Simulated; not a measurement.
# K on Fe(110): the work function

The potential energy of an electron, averaged over planes parallel to the surface, for a clean slab of Fe(110) and one with K on its upper face (PBE). Zero is each slab's Fermi level.

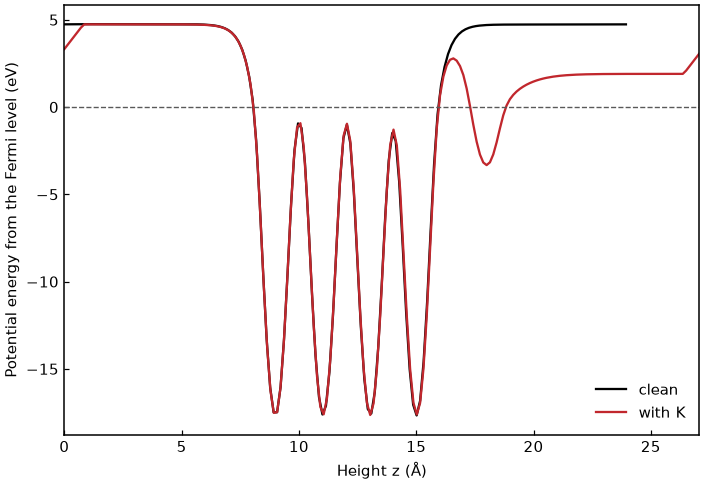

There is one K atom to 23.3 Å² of surface. K lowers the work function of the covered face from 4.73 to 1.90 eV; the bare lower face of the same slab stays at 4.74 eV. A drop means that the layer carries a dipole with its positive end outwards, of 0.36 e Å for each adsorbate. The slopes at the cell's edges are the counter-step of the dipole correction.

Unless a measurement is named, the values are calculated.

What the underlying runs cost (PBE, spin-polarised, cutoff 420 eV), all on 4 threads of Arm Neoverse V2, shared host:

| run | formula | atoms | k-mesh | wall time |
| --- | --- | --- | --- | --- |
| relaxation of atoms | Fe | 4 | 13×13×1 | 67 s |
| relaxation of atoms and DOS | KFe16 | 17 | 7×7×1 | 13 min |
